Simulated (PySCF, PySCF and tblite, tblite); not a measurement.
# C5H7FN2: telling isomers apart by computed NMR, part 3 of 4

PySCF and tblite. Atoms count from 0. Earlier steps stand in the parts before.

## Step 13: Shieldings, isomer B, conformer 2: KT2/pcSseg-1 in dichloromethane

The job: settings as JSON, then the geometry in Å.

```
{"job": {"xc": "KT2", "basis": "pcSseg-1", "solvent": "dichloromethane", "kind": "nmr", "pop": false}, "charge": 0, "multiplicity": 1}
N     -3.185998     0.989795     0.520079
C     -2.248619     0.626606    -0.023020
C     -1.035255     0.168141    -0.662523
F     -1.257812    -0.003080    -2.012739
C     -0.387715    -1.037971     0.043422
C      0.660877    -0.087251     0.656584
N      2.024520    -0.511680     0.454724
C      0.200289     1.019146    -0.314195
H     -1.022268    -1.595364     0.728181
H      0.063445    -1.706303    -0.686367
H      0.413348     0.164911     1.700874
H      2.228880    -1.336589     1.008001
H      2.671392     0.220197     0.727228
H      0.863440     1.092676    -1.172922
H      0.007062     2.004758     0.102112
```

Output:

```text
coarse grid: 12984 points
cycle   1  E = -410.3560712894  dE =  1.045e+00  |g| = 8.191e-01  |ddm| = 3.623e+00
cycle   2  E = -409.9696819218  dE =  3.864e-01  |g| = 1.624e+00  |ddm| = 2.065e+00
cycle   3  E = -410.4545678125  dE = -4.849e-01  |g| = 3.618e-01  |ddm| = 1.498e+00
cycle   4  E = -410.4839230087  dE = -2.936e-02  |g| = 9.076e-02  |ddm| = 3.015e-01
cycle   5  E = -410.4854593564  dE = -1.536e-03  |g| = 3.580e-02  |ddm| = 9.597e-02
cycle   6  E = -410.4857044374  dE = -2.451e-04  |g| = 9.257e-03  |ddm| = 3.425e-02
cycle   7  E = -410.4857232621  dE = -1.882e-05  |g| = 2.084e-03  |ddm| = 1.023e-02
cycle   8  E = -410.4857241671  dE = -9.050e-07  |g| = 4.126e-04  |ddm| = 2.240e-03
final grid: 127232 points
cycle   9  E = -410.5112263556  dE = -3.024e-04  |g| = 2.778e-02  |ddm| = 8.314e-02
cycle  10  E = -410.5109157242  dE =  3.106e-04  |g| = 5.132e-02  |ddm| = 6.111e-02
cycle  11  E = -410.5113555213  dE = -4.398e-04  |g| = 2.915e-03  |ddm| = 4.201e-02
cycle  12  E = -410.5113570986  dE = -1.577e-06  |g| = 8.315e-04  |ddm| = 2.970e-03
cycle  13  E = -410.5113571949  dE = -9.638e-08  |g| = 5.171e-04  |ddm| = 9.223e-04
cycle  14  E = -410.5113572467  dE = -5.172e-08  |g| = 1.910e-04  |ddm| = 4.583e-04
cycle  15  E = -410.5113572544  dE = -7.748e-09  |g| = 3.647e-05  |ddm| = 1.573e-04
cycle  16  E = -410.5113572547  dE = -2.996e-10  |g| = 4.389e-06  |ddm| = 3.631e-05
converged SCF energy = -410.5113572547

GIAO shielding tensors (ppm)
atom      isotropic    diamagn.    paramagn.     s11        s22        s33       span
  0 N       -7.167     342.015    -349.182   -151.695   -124.768    254.962    406.657
  1 C       68.884     261.718    -192.834    -46.325    -37.445    290.422    336.748
  2 C      103.830     245.634    -141.804     65.184     87.179    159.128     93.944
  3 F      320.308     471.237    -150.929    291.932    296.526    372.467     80.534
  4 C      136.609     250.412    -113.803    115.699    134.999    159.127     43.428
  5 C      143.734     248.856    -105.123    126.069    133.743    171.389     45.320
  6 N      209.969     313.377    -103.408    177.323    210.513    242.070     64.746
  7 C      136.706     250.369    -113.664    115.818    134.978    159.321     43.504
  8 H       28.320      30.290      -1.971     25.339     27.138     32.481      7.143
  9 H       29.053      29.609      -0.556     26.383     28.501     32.273      5.890
 10 H       27.486      31.328      -3.843     21.874     28.145     32.438     10.563
 11 H       30.204      29.703       0.501     23.684     27.172     39.756     16.072
 12 H       30.208      29.735       0.473     23.701     27.193     39.730     16.029
 13 H       29.056      29.633      -0.577     26.383     28.514     32.271      5.888
 14 H       28.321      30.317      -1.996     25.337     27.138     32.488      7.151
```

Wall time 44 s (1 thread of Intel Xeon Platinum 8259CL at 2.50GHz, shared host); peak memory 0.73 GiB.

This run: HOMO -5.69 eV, LUMO -1.32 eV; dipole 5.22 D.

## Step 14: Single-point energy, isomer B, conformer 2: PBE0/def2-SVP in dichloromethane

Changed since step 13:

```diff
@@ -1,2 +1,2 @@
-{"job": {"xc": "KT2", "basis": "pcSseg-1", "solvent": "dichloromethane", "kind": "nmr", "pop": false}, "charge": 0, "multiplicity": 1}
+{"job": {"xc": "PBE0", "basis": "def2-SVP", "solvent": "dichloromethane", "kind": "sp"}, "charge": 0, "multiplicity": 1}
 N     -3.185998     0.989795     0.520079
```

Output:

```text
coarse grid: 12984 points
cycle   1  E = -403.1497667367  dE =  1.141e+00  |g| = 6.840e-01  |ddm| = 4.406e+00
cycle   2  E = -402.9820062165  dE =  1.678e-01  |g| = 1.145e+00  |ddm| = 1.791e+00
cycle   3  E = -403.2366202903  dE = -2.546e-01  |g| = 1.931e-01  |ddm| = 1.081e+00
cycle   4  E = -403.2444246393  dE = -7.804e-03  |g| = 5.149e-02  |ddm| = 1.908e-01
cycle   5  E = -403.2449341662  dE = -5.095e-04  |g| = 1.410e-02  |ddm| = 5.435e-02
cycle   6  E = -403.2449743117  dE = -4.015e-05  |g| = 3.645e-03  |ddm| = 1.935e-02
cycle   7  E = -403.2449771381  dE = -2.826e-06  |g| = 6.496e-04  |ddm| = 4.778e-03
final grid: 127232 points
cycle   8  E = -403.2966949424  dE = -3.112e-05  |g| = 8.829e-03  |ddm| = 3.864e-02
cycle   9  E = -403.2966836815  dE =  1.126e-05  |g| = 1.174e-02  |ddm| = 2.265e-02
cycle  10  E = -403.2967126865  dE = -2.901e-05  |g| = 1.025e-03  |ddm| = 1.344e-02
cycle  11  E = -403.2967128495  dE = -1.630e-07  |g| = 3.881e-04  |ddm| = 1.300e-03
cycle  12  E = -403.2967128758  dE = -2.629e-08  |g| = 1.692e-04  |ddm| = 3.921e-04
cycle  13  E = -403.2967128818  dE = -5.957e-09  |g| = 3.484e-05  |ddm| = 1.637e-04
cycle  14  E = -403.2967128820  dE = -2.541e-10  |g| = 7.398e-06  |ddm| = 4.603e-05
converged SCF energy = -403.2967128820
```

It took 20 s on 1 thread of Intel Xeon Platinum 8259CL at 2.50GHz, shared host; peak memory 0.66 GiB.

In short: HOMO -6.86 eV, LUMO -0.01 eV; dipole 5.16 D.

## Step 15: Couplings, isomer B, conformer 1: B3LYP/pcJ-1+6-31G*

The job: settings as JSON, then the geometry in Å.

```
{"job": {"xc": "B3LYP", "basis": {"default": "6-31G*", "H": "pcJ-1", "F": "pcJ-1"}, "nuclei": ["H", "F", "P", "Si", "B"], "kind": "j"}, "charge": 0, "multiplicity": 1}
N     -3.148258     0.813998    -1.007560
C     -2.094872     0.902377    -0.574210
C     -0.756479     0.968078    -0.031091
F     -0.519277     2.236496     0.463628
C      0.336225     0.450380    -0.986076
C      0.482341    -0.816718    -0.118887
N      1.834018    -1.165638     0.209055
C     -0.430061    -0.164025     0.961549
H      0.036241     0.305535    -2.020507
H      1.220354     1.083270    -0.947909
H      0.006929    -1.686766    -0.577165
H      1.874079    -1.989804     0.796177
H      2.305253    -0.404182     0.685339
H      0.128609     0.221162     1.813711
H     -1.279515    -0.746174     1.312035
```

Output:

```text
coarse grid: 12984 points
cycle   1  E = -403.9707323216  dE =  1.163e+00  |g| = 7.496e-01  |ddm| = 3.709e+00
cycle   2  E = -403.7005353726  dE =  2.702e-01  |g| = 1.385e+00  |ddm| = 1.737e+00
cycle   3  E = -404.0672865724  dE = -3.668e-01  |g| = 2.839e-01  |ddm| = 1.245e+00
cycle   4  E = -404.0844891535  dE = -1.720e-02  |g| = 7.015e-02  |ddm| = 2.586e-01
cycle   5  E = -404.0854028685  dE = -9.137e-04  |g| = 2.304e-02  |ddm| = 7.511e-02
cycle   6  E = -404.0855056499  dE = -1.028e-04  |g| = 5.742e-03  |ddm| = 2.212e-02
cycle   7  E = -404.0855124770  dE = -6.827e-06  |g| = 1.096e-03  |ddm| = 5.892e-03
final grid: 127232 points
cycle   8  E = -404.0414267650  dE = -6.718e-05  |g| = 8.568e-03  |ddm| = 3.059e-02
cycle   9  E = -404.0414083513  dE =  1.841e-05  |g| = 1.315e-02  |ddm| = 1.687e-02
cycle  10  E = -404.0414412674  dE = -3.292e-05  |g| = 2.107e-03  |ddm| = 1.049e-02
cycle  11  E = -404.0414420803  dE = -8.128e-07  |g| = 7.294e-04  |ddm| = 2.072e-03
cycle  12  E = -404.0414421861  dE = -1.058e-07  |g| = 2.187e-04  |ddm| = 6.372e-04
cycle  13  E = -404.0414421946  dE = -8.472e-09  |g| = 4.097e-05  |ddm| = 1.816e-04
cycle  14  E = -404.0414421949  dE = -3.549e-10  |g| = 1.014e-05  |ddm| = 5.149e-05
converged SCF energy = -404.0414421949

Indirect spin-spin couplings (Hz)
  i      j    bonds     total        FC       PSO       DSO        SD
  3 F    8 H    3      9.514     9.334     1.621    -1.294    -0.147
  3 F    9 H    3     23.784    22.983     0.901     0.576    -0.677
  3 F   10 H    4      4.816     5.816     0.631    -1.643     0.013
  3 F   11 H    5      0.389     0.491     1.065    -1.133    -0.033
  3 F   12 H    5      0.214     0.261     0.030     0.127    -0.204
  3 F   13 H    3     23.744    22.923     0.911     0.590    -0.682
  3 F   14 H    3      8.375     8.220     1.605    -1.293    -0.157
  8 H    9 H    2    -15.839   -15.506     1.682    -2.015         -
  8 H   10 H    3      9.919     9.701    -0.151     0.369         -
  8 H   11 H    4     -0.260     0.321     1.324    -1.905         -
  8 H   12 H    4     -0.632    -0.154     1.039    -1.517         -
  8 H   13 H    4     -2.035    -1.317     1.528    -2.246         -
  8 H   14 H    4      3.804     4.287     1.052    -1.535         -
  9 H   10 H    3      7.004     7.755     1.594    -2.345         -
  9 H   11 H    4     -0.448     0.145     1.420    -2.013         -
  9 H   12 H    4      0.259    -0.318    -1.242     1.819         -
  9 H   13 H    4      1.613     1.697     0.169    -0.253         -
  9 H   14 H    4     -1.999    -1.272     1.516    -2.243         -
 10 H   11 H    3      3.774     3.822     0.328    -0.377         -
 10 H   12 H    3     15.224    16.407     2.430    -3.612         -
 10 H   13 H    3      6.169     6.901     1.575    -2.307         -
 10 H   14 H    3      8.192     7.964    -0.138     0.366         -
 11 H   12 H    2     -8.051    -7.897     4.290    -4.444         -
 11 H   13 H    4     -0.342    -0.285    -0.012    -0.045         -
 11 H   14 H    4     -0.580    -0.409     0.261    -0.432         -
 12 H   14 H    4     -0.801    -0.318     0.981    -1.464         -
 13 H   14 H    2    -15.216   -14.878     1.693    -2.031         -
```

Run time: 63 s. Hardware: 1 thread of Intel Xeon Platinum 8259CL at 2.50GHz, shared host; peak memory 1 GiB.

Key values: HOMO -6.80 eV, LUMO -0.11 eV; dipole 3.97 D.

## Step 16: Couplings, isomer B, conformer 2: B3LYP/pcJ-1+6-31G*

The job: settings as JSON, then the geometry in Å.

```
{"job": {"xc": "B3LYP", "basis": {"default": "6-31G*", "H": "pcJ-1", "F": "pcJ-1"}, "nuclei": ["H", "F", "P", "Si", "B"], "kind": "j"}, "charge": 0, "multiplicity": 1}
N     -3.185998     0.989795     0.520079
C     -2.248619     0.626606    -0.023020
C     -1.035255     0.168141    -0.662523
F     -1.257812    -0.003080    -2.012739
C     -0.387715    -1.037971     0.043422
C      0.660877    -0.087251     0.656584
N      2.024520    -0.511680     0.454724
C      0.200289     1.019146    -0.314195
H     -1.022268    -1.595364     0.728181
H      0.063445    -1.706303    -0.686367
H      0.413348     0.164911     1.700874
H      2.228880    -1.336589     1.008001
H      2.671392     0.220197     0.727228
H      0.863440     1.092676    -1.172922
H      0.007062     2.004758     0.102112
```

Output:

```text
coarse grid: 12984 points
cycle   1  E = -403.9706296276  dE =  1.172e+00  |g| = 7.486e-01  |ddm| = 3.703e+00
cycle   2  E = -403.7042653964  dE =  2.664e-01  |g| = 1.380e+00  |ddm| = 1.687e+00
cycle   3  E = -404.0670184545  dE = -3.628e-01  |g| = 2.812e-01  |ddm| = 1.215e+00
cycle   4  E = -404.0838540332  dE = -1.684e-02  |g| = 7.047e-02  |ddm| = 2.562e-01
cycle   5  E = -404.0847960531  dE = -9.420e-04  |g| = 2.191e-02  |ddm| = 7.501e-02
cycle   6  E = -404.0848878788  dE = -9.183e-05  |g| = 5.676e-03  |ddm| = 2.108e-02
cycle   7  E = -404.0848944515  dE = -6.573e-06  |g| = 1.139e-03  |ddm| = 5.758e-03
final grid: 127232 points
cycle   8  E = -404.0406890575  dE = -6.443e-05  |g| = 8.778e-03  |ddm| = 2.593e-02
cycle   9  E = -404.0406677248  dE =  2.133e-05  |g| = 1.381e-02  |ddm| = 1.754e-02
cycle  10  E = -404.0407043921  dE = -3.667e-05  |g| = 2.238e-03  |ddm| = 1.105e-02
cycle  11  E = -404.0407053447  dE = -9.526e-07  |g| = 7.095e-04  |ddm| = 2.153e-03
cycle  12  E = -404.0407054449  dE = -1.002e-07  |g| = 2.148e-04  |ddm| = 6.184e-04
cycle  13  E = -404.0407054528  dE = -7.907e-09  |g| = 3.990e-05  |ddm| = 1.732e-04
cycle  14  E = -404.0407054531  dE = -3.251e-10  |g| = 9.991e-06  |ddm| = 5.022e-05
converged SCF energy = -404.0407054531

Indirect spin-spin couplings (Hz)
  i      j    bonds     total        FC       PSO       DSO        SD
  3 F    8 H    3      6.684     6.172     1.818    -1.231    -0.076
  3 F    9 H    3     22.196    21.317     0.999     0.549    -0.670
  3 F   10 H    4      5.355     6.511     0.423    -1.623     0.044
  3 F   11 H    5      0.503     0.745     0.924    -1.077    -0.088
  3 F   12 H    5      0.491     0.732     0.918    -1.071    -0.088
  3 F   13 H    3     22.181    21.301     1.001     0.549    -0.670
  3 F   14 H    3      6.681     6.168     1.819    -1.231    -0.075
  8 H    9 H    2    -14.137   -13.760     1.717    -2.094         -
  8 H   10 H    3      8.011     7.816    -0.145     0.340         -
  8 H   11 H    4     -0.366    -0.278     0.154    -0.242         -
  8 H   12 H    4     -0.422     0.189     1.393    -2.005         -
  8 H   13 H    4     -1.794    -1.082     1.521    -2.233         -
  8 H   14 H    4      3.959     4.481     1.150    -1.672         -
  9 H   10 H    3      6.325     7.068     1.642    -2.384         -
  9 H   11 H    4     -0.169    -0.271    -0.280     0.381         -
  9 H   12 H    4     -0.474     0.111     1.352    -1.938         -
  9 H   13 H    4      1.237     1.218    -0.069     0.088         -
  9 H   14 H    4     -1.794    -1.083     1.521    -2.233         -
 10 H   11 H    3      2.141     2.361     0.517    -0.737         -
 10 H   12 H    3      2.005     2.233     0.531    -0.758         -
 10 H   13 H    3      6.344     7.087     1.642    -2.385         -
 10 H   14 H    3      8.034     7.840    -0.145     0.339         -
 11 H   12 H    2     -9.714    -9.566     4.321    -4.469         -
 11 H   13 H    4     -0.462     0.125     1.358    -1.945         -
 11 H   14 H    4     -0.414     0.196     1.389    -1.999         -
 12 H   13 H    4     -0.164    -0.276    -0.302     0.415         -
 12 H   14 H    4     -0.365    -0.280     0.148    -0.233         -
 13 H   14 H    2    -14.146   -13.770     1.717    -2.093         -
```

Wall time 63 s (1 thread of Intel Xeon Platinum 8259CL at 2.50GHz, shared host); peak memory 1 GiB.

In short: HOMO -6.90 eV, LUMO -0.04 eV; dipole 4.36 D.

## Step 17: Boltzmann average, isomer B: properties at KT2/pcSseg-1 in dichloromethane

The job: settings as JSON, then the geometry in Å.

```
{"job": {"study": "conf", "smiles": "N#C[C@]1(F)C[C@@H](N)C1", "search": {"seed": 8115, "n_embed": 60, "ff_keep": 14, "window": 2.5, "nmax": 6, "temps": [250, 298.15, 350], "t_ref": 298.15, "order": 0.0005}, "level": {"nmr": {"xc": "KT2", "basis": "pcSseg-1", "solvent": "dichloromethane"}, "sp": {"xc": "PBE0", "basis": "def2-SVP", "solvent": "dichloromethane"}, "j": {"xc": "B3LYP", "basis": {"default": "6-31G*", "H": "pcJ-1", "F": "pcJ-1"}, "nuclei": ["H", "F", "P", "Si", "B"]}}, "kind": "conf"}, "charge": 0, "multiplicity": 1}
N     -3.148258     0.813998    -1.007560
C     -2.094872     0.902377    -0.574210
C     -0.756479     0.968078    -0.031091
F     -0.519277     2.236496     0.463628
C      0.336225     0.450380    -0.986076
C      0.482341    -0.816718    -0.118887
N      1.834018    -1.165638     0.209055
C     -0.430061    -0.164025     0.961549
H      0.036241     0.305535    -2.020507
H      1.220354     1.083270    -0.947909
H      0.006929    -1.686766    -0.577165
H      1.874079    -1.989804     0.796177
H      2.305253    -0.404182     0.685339
H      0.128609     0.221162     1.813711
H     -1.279515    -0.746174     1.312035
```

Output:

```text
conformer  sym    E(xTB)   E(DFT)   G(298.15 K)  weight  dipole/D
    1     C1      0.000    0.000    0.000   0.8066    4.826
    2     Cs      1.047    0.570    0.846   0.1934    5.155

mean shielding (ppm) by class
class atoms           250 K   298.15 K      350 K
  0 N  0             -7.137     -7.138     -7.139
  1 C  1             68.756      68.76     68.763
  2 C  2            104.532    104.511    104.494
  3 F  3            322.584    322.517    322.461
  4 C  4,7          133.696    133.783    133.857
  5 C  5            141.983    142.034    142.078
  6 N  6            205.363    205.499    205.613
  7 H  8,14          28.154     28.158     28.163
  8 H  9,13          29.117     29.115     29.113
  9 H  10            28.068     28.051     28.036
 10 H  11,12         30.216     30.216     30.216
```

The search (ETKDG and KDG, MMFF94s, GFN2-xTB) embedded 60 structures, kept 4 distinct ones after the force field and 2 after xTB; 2 were carried on (window 2.5 kcal/mol at the search's own energies). Energies: PBE0/def2-SVP in dichloromethane with D3(BJ).

The conformers at 298 K:

```tsv
no.	group	mirror pair	ΔE xTB	ΔE DFT	ΔG	weight (%)	μ (D)	C4–C5–N6–H11 (°)	A, B, C (GHz)
1	C1	yes	0.00	0.00	0.00	80.7	4.83	179	3.90, 1.43, 1.26
2	Cs	no	1.05	0.57	0.85	19.3	5.16	-70	3.82, 1.45, 1.27
```

Energies in kcal/mol. ΔG holds xTB vibrations and rotation, symmetry numbers and mirror pairs.

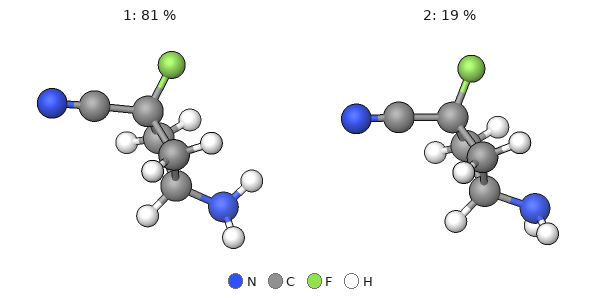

Conformers, most populated first.

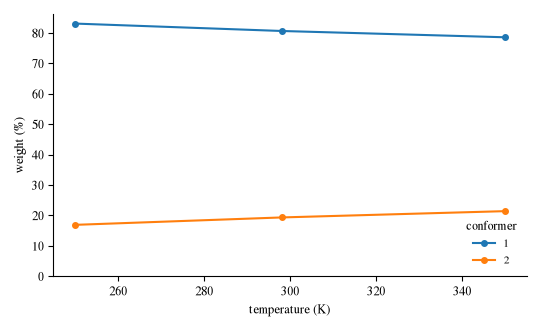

Weights against temperature.

How the weights hang on the way they are made:

```tsv
scheme	1	2	mean μ (D)
DFT free energy	81	19	4.89
DFT energy, symmetry counted	84	16	4.88
DFT energy alone	72	28	4.92
xTB energy, symmetry counted	92	8	4.85
xTB free energy	90	10	4.86
lowest conformer only	100	0	4.83
equal weights	50	50	4.99
```

Shifts against references run at the same level (13C TMS 186.3, 1H TMS 31.60 ppm of shielding), by class of atoms, at 298 K:

```tsv
atoms	environment	no. 1	no. 2	average
C1	nitrile carbon	117.6	117.5	117.6
C2	fully substituted sp3 carbon bonded to F, α to a nitrile	81.7	82.5	81.8
C4, C7	sp3 CH2 in a ring	53.2	49.7	52.6
C5	sp3 CH bonded to N	44.7	42.6	44.3
H10	hydrogen on an sp3 CH bonded to N	3.41	4.11	3.55
H8, H14	hydrogen on an sp3 CH2 in a ring	3.48	3.28	3.44
H9, H13	hydrogen on an sp3 CH2 in a ring	2.47	2.55	2.49
H11, H12	hydrogen on an amine nitrogen	1.38	1.39	1.38
N0	nitrile nitrogen	-7.1 (σ)	-7.2 (σ)	-7.1 (σ)
N6	amine nitrogen	204.4 (σ)	210.0 (σ)	205.5 (σ)
F3	fluorine on an sp3 carbon	323.0 (σ)	320.3 (σ)	322.5 (σ)
```

Couplings (Hz, B3LYP/pcJ-1+6-31G*; one pair named for each class), from conformers that hold 100 % of the weight:

```tsv
pair	bonds	no. 1	no. 2	average
H8–H9	2	-15.5	-14.1	-15.3
H11–H12	2	-8.1	-9.7	-8.4
F3–H9	3	23.8	22.2	23.5
H8–H10	3	9.1	8.0	8.9
F3–H8	3	8.9	6.7	8.5
H10–H11	3	9.5	2.1	8.1
H9–H10	3	6.6	6.3	6.5
F3–H10	4	4.8	5.4	4.9
H8–H14	4	3.8	4.0	3.8
H8–H13	4	-2.0	-1.8	-2.0
H9–H13	4	1.6	1.2	1.5
H8–H11	4	-0.6	-0.4	-0.5
```

Effective distances for nuclear Overhauser effects, ⟨r⁻⁶⟩^(−1/6) over all pairs of two classes (Å): H8···H9 1.99; H8···H10 2.47; H10···H11 2.51; H9···H11 2.75; H9···H10 3.05; H8···H11 3.62.

## Step 18: Shieldings, isomer B, conformer 1: wB97X/6-31G*

The job: settings as JSON, then the geometry in Å.

```
{"job": {"xc": "wB97X", "basis": "6-31G*", "scf": {"aux": "def2-universal-jkfit"}, "kind": "nmr", "pop": false}, "charge": 0, "multiplicity": 1}
N     -3.148258     0.813998    -1.007560
C     -2.094872     0.902377    -0.574210
C     -0.756479     0.968078    -0.031091
F     -0.519277     2.236496     0.463628
C      0.336225     0.450380    -0.986076
C      0.482341    -0.816718    -0.118887
N      1.834018    -1.165638     0.209055
C     -0.430061    -0.164025     0.961549
H      0.036241     0.305535    -2.020507
H      1.220354     1.083270    -0.947909
H      0.006929    -1.686766    -0.577165
H      1.874079    -1.989804     0.796177
H      2.305253    -0.404182     0.685339
H      0.128609     0.221162     1.813711
H     -1.279515    -0.746174     1.312035
```

Output:

```text
final grid: 127232 points
cycle   1  E = -403.7834835045  dE =  1.564e+00  |g| = 8.088e-01  |ddm| = 3.847e+00
cycle   2  E = -403.7115421688  dE =  7.194e-02  |g| = 1.070e+00  |ddm| = 1.497e+00
cycle   3  E = -403.9264519262  dE = -2.149e-01  |g| = 9.579e-02  |ddm| = 8.296e-01
cycle   4  E = -403.9279795453  dE = -1.528e-03  |g| = 5.930e-02  |ddm| = 1.099e-01
cycle   5  E = -403.9286817582  dE = -7.022e-04  |g| = 9.947e-03  |ddm| = 5.502e-02
cycle   6  E = -403.9287041888  dE = -2.243e-05  |g| = 3.372e-03  |ddm| = 1.460e-02
cycle   7  E = -403.9287070017  dE = -2.813e-06  |g| = 6.575e-04  |ddm| = 4.503e-03
cycle   8  E = -403.9287071623  dE = -1.606e-07  |g| = 2.376e-04  |ddm| = 1.721e-03
cycle   9  E = -403.9287071788  dE = -1.644e-08  |g| = 7.171e-05  |ddm| = 4.505e-04
cycle  10  E = -403.9287071804  dE = -1.689e-09  |g| = 1.570e-05  |ddm| = 1.598e-04
cycle  11  E = -403.9287071806  dE = -1.405e-10  |g| = 4.504e-06  |ddm| = 5.368e-05
converged SCF energy = -403.9287071806

GIAO shielding tensors (ppm)
atom      isotropic    diamagn.    paramagn.     s11        s22        s33       span
  0 N        3.839     341.892    -338.053   -142.965   -117.173    271.656    414.621
  1 C       87.410     260.945    -173.536    -20.527    -14.604    297.361    317.888
  2 C      125.018     242.892    -117.874     88.419    107.722    178.913     90.493
  3 F      364.002     466.123    -102.120    342.992    347.459    401.556     58.564
  4 C      155.741     251.441     -95.700    136.103    150.453    180.667     44.564
  5 C      161.043     242.563     -81.521    136.946    162.191    183.992     47.046
  6 N      220.750     315.962     -95.212    194.962    223.832    243.456     48.494
  7 C      151.544     252.757    -101.213    130.651    150.289    173.692     43.041
  8 H       29.396      30.188      -0.792     26.253     28.120     33.814      7.561
  9 H       30.200      30.900      -0.700     27.411     29.704     33.485      6.074
 10 H       29.286      30.281      -0.995     24.894     29.333     33.632      8.738
 11 H       31.616      29.625       1.991     24.683     28.588     41.579     16.896
 12 H       32.251      30.645       1.607     25.654     31.644     39.457     13.803
 13 H       30.461      31.375      -0.914     27.778     29.755     33.850      6.071
 14 H       29.495      30.907      -1.412     26.447     28.670     33.369      6.922
```

Run time: 45 s. Hardware: 1 thread of Intel Xeon Platinum 8259CL at 2.50GHz, shared host; peak memory 0.74 GiB.

This run: HOMO -9.45 eV, LUMO 2.54 eV; dipole 3.95 D.

(Continued in part 4 of 4.)
